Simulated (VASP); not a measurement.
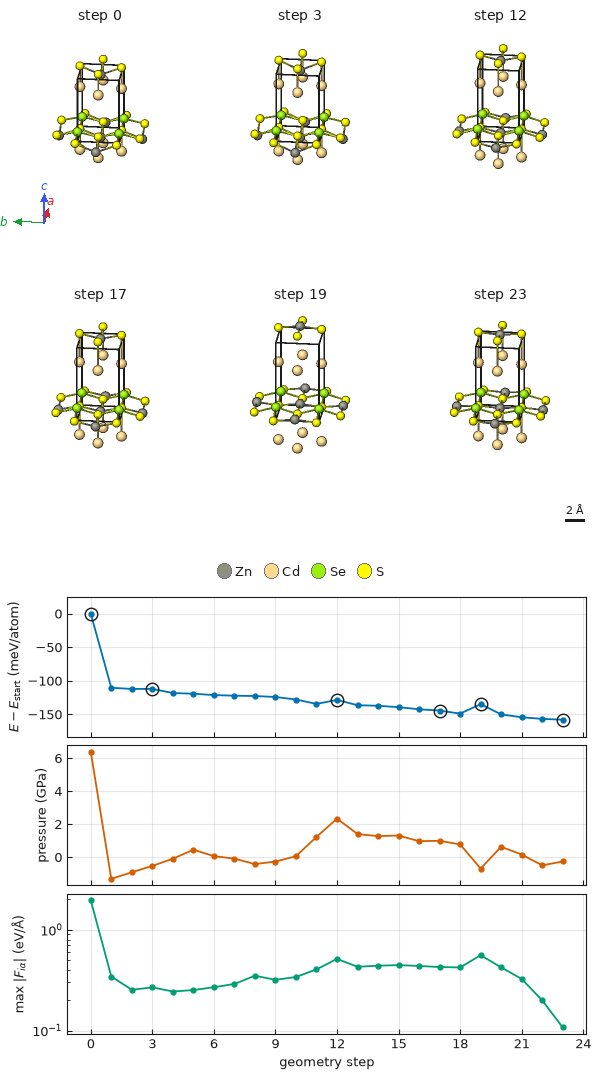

Frames of a relaxation of crystalline ZnCd₂SeS₂ (a generated structure, set up in P4mm), marked on the history of the run. Style: ball-and-stick. Shown: the cell of the calculation, from a free direction.

The run lets cell and atoms move.

Theory: Kohn-Sham DFT of a periodic cell, PBE, VASP PAW PBE potentials, recommended in VASP.

Input file:
```
PREC = Normal ; ENCUT = 520
EDIFF = 1E-4 ; ISMEAR = 0
SIGMA = 0.15 ; LREAL = F
LASPH = T ; NELM = 60
ALGO = Fast ; ISIF = 3
LWAVE = F ; LCHARG = F
GGA = PE ; IBRION = 2
NSW = 24 ; EDIFFG = -0.08
```

Run as
```bash
cat potpaw_PBE.64/Zn/POTCAR potpaw_PBE.64/Cd/POTCAR potpaw_PBE.64/Se/POTCAR potpaw_PBE.64/S/POTCAR > POTCAR
mpirun -np 1 vasp_std > vasp.out
```

**Describe the path.**

The relaxation stopped without meeting its thresholds, so the last structure isn't shown to be converged. Over 23 geometry steps the energy falls by 158 meV per atom. Largest force component: 2 eV/Å at the start, 0.11 eV/Å at the end. The pressure goes from 6.39 to −0.26 GPa. The atom that moves furthest relative to the cell is the Zn atom (0.98 Å along +c). By element the largest moves are Zn 0.98 Å, Cd 0.62 Å, Se 0.12 Å, S 0.08 Å. The drawn cell changes as follows: a = b 4.627 → 4.810 Å (+3.9 %), c 7.433 → 8.716 Å (+17.2 %); the volume changes by +26.7 %. Near-neighbour distances that change, for instance: Cd–S 2.484 → 3.613 Å, S–Se 2.367 → 2.486 Å, S–Zn 2.496 → 2.413 Å. Among the angles between lasting bonds that change: S–Zn–S 135.9° → 170.6°, Zn–S–Zn 135.9° → 170.6°, S–Zn–S 81.9° → 89.6°. The space group stays P4mm (No. 99). The volume changes by over a tenth within one run on a fixed set of plane waves, so the end point should be relaxed again from the new cell. From step 0 to 3: Cd atoms move most (0.09 Å), volume +13.4 %, energy −112 meV per atom. From step 3 to 12: the Zn atom moves most (0.58 Å), volume +1.1 %, energy −16.4 meV per atom. From step 12 to 17: the Zn atom moves most (0.05 Å), volume +3.7 %, energy −15.9 meV per atom. From step 17 to 19: the Zn atom moves most (0.84 Å), volume +12.8 %, energy +9.6 meV per atom. From step 19 to 23: the Zn atom moves most (0.45 Å), volume −5.5 %, energy −23.1 meV per atom.

| step | E − E(0), meV/atom | largest force component, eV/Å | pressure, GPa | volume, Å³/atom |
| --- | --- | --- | --- | --- |
| 0 | 0.00 | 1.9611 | 6.39 | 26.524 |
| 1 | -110.28 | 0.3435 | -1.31 | 30.775 |
| 2 | -111.99 | 0.2538 | -0.91 | 30.157 |
| 3 | -111.94 | 0.2681 | -0.52 | 30.082 |
| 4 | -118.11 | 0.2439 | -0.09 | 29.660 |
| 5 | -119.09 | 0.2522 | 0.46 | 29.432 |
| 6 | -121.16 | 0.2691 | 0.07 | 29.701 |
| 7 | -122.03 | 0.2897 | -0.08 | 29.891 |
| 8 | -122.57 | 0.3498 | -0.41 | 30.272 |
| 9 | -123.97 | 0.3184 | -0.26 | 30.280 |
| 10 | -127.74 | 0.3399 | 0.06 | 30.302 |
| 11 | -134.29 | 0.4043 | 1.23 | 30.341 |
| 12 | -128.37 | 0.5141 | 2.34 | 30.402 |
| 13 | -136.24 | 0.4292 | 1.40 | 30.360 |
| 14 | -137.03 | 0.4399 | 1.28 | 30.413 |
| 15 | -139.18 | 0.4462 | 1.31 | 30.572 |
| 16 | -142.24 | 0.4375 | 0.97 | 30.891 |
| 17 | -144.27 | 0.4267 | 1.00 | 31.534 |
| 18 | -148.67 | 0.4227 | 0.77 | 32.844 |
| 19 | -134.64 | 0.5597 | -0.68 | 35.558 |
| 20 | -149.94 | 0.4230 | 0.63 | 33.246 |
| 21 | -154.21 | 0.3251 | 0.16 | 33.495 |
| 22 | -156.60 | 0.1990 | -0.49 | 33.853 |
| 23 | -157.73 | 0.1072 | -0.26 | 33.603 |

Limits of the set-up: layers or molecules are held without a dispersion correction, so their spacing is unreliable.

Time and hardware: the PBE cell relaxation behind this (6 atoms in its input) lasted 2.4 min of wall time on one MPI rank of Intel Xeon 6975P-C (Granite Rapids). The host was shared, so the time is rough.
